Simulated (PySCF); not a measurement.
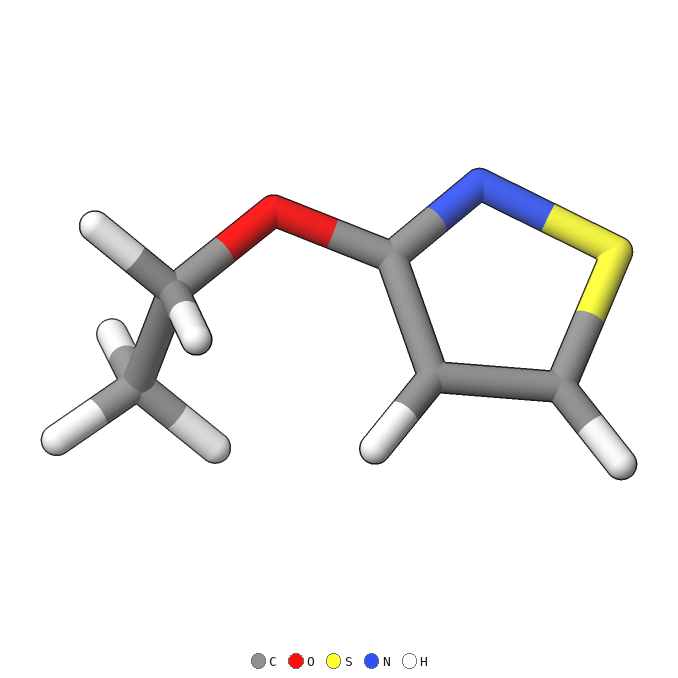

Geometry: an end point of a reaction path computed with GFN2-xTB. Method: PBE0/pcSseg-1, gas phase (PySCF 2.14.0).

Predict the main results.

The species is C5H7NOS (`CCOc1ccsn1`).
- dipole moment: 3.91 D
- HOMO energy (Kohn–Sham orbital): −6.76 eV
- LUMO energy (Kohn–Sham orbital): −0.77 eV
- HOMO–LUMO gap: 5.99 eV

Cost: the PBE0/pcSseg-1 NMR shielding run behind this (15 atoms in its input) took 25 s (wall time) on one thread of Intel Xeon Platinum 8488C, with a peak memory of 0.84 GiB. The host was shared with other jobs, which can slow a run.
